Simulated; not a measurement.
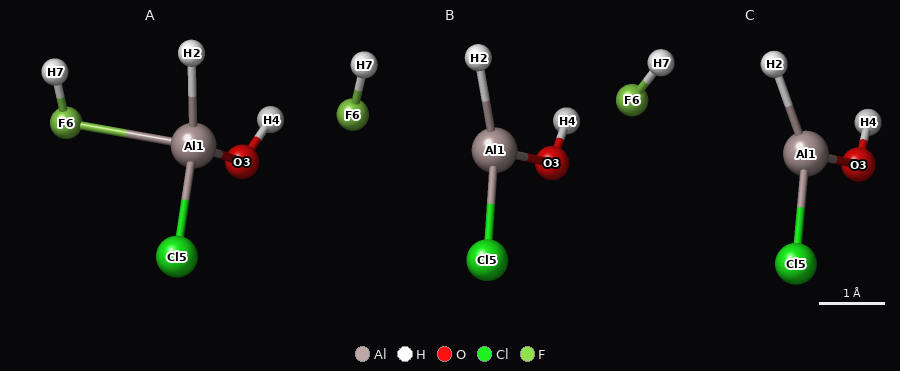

3 geometries from one relaxation of AlH$_{3}$OClF, in shuffled order. The picture is a ball-and-stick view, seen from a free direction.

The run was meant to prepare an end point of a later path (reaction) calculation, from a guessed geometry; whether the relaxed structure still is that end point isn't judged here.

Theory: RKS PBE0/def2-SVP. Set-up: no spin polarisation; force threshold 0.03 eV/Å; at most 50 steps.

**Order the frames from highest to lowest energy.**

C, B, A. They are steps 0, 2, 13, at +7.42 kcal/mol, +2.84 kcal/mol relative to the last. The largest move after the best rigid fit is that of F6, 0.64 Å. By element the largest moves are F 0.64 Å, H 0.33 Å, Cl 0.32 Å, O 0.27 Å, Al 0.24 Å. Some distances before and after: Al1–F6 2.879 → 2.061 Å, Al1–H2 1.568 → 1.595 Å, Al1–Cl5 2.089 → 2.109 Å, Al1–O3 1.688 → 1.700 Å. New bonds form, among them: Al1–F6 (2.88 → 2.06 Å). The energy falls by 7.42 kcal/mol in 13 geometry steps. The largest force component goes from 0.27 to 0.0078 eV/Å. The run took 38 s on 1 thread of Arm Neoverse V2, with other jobs on the host, peak memory 0.14 GiB.
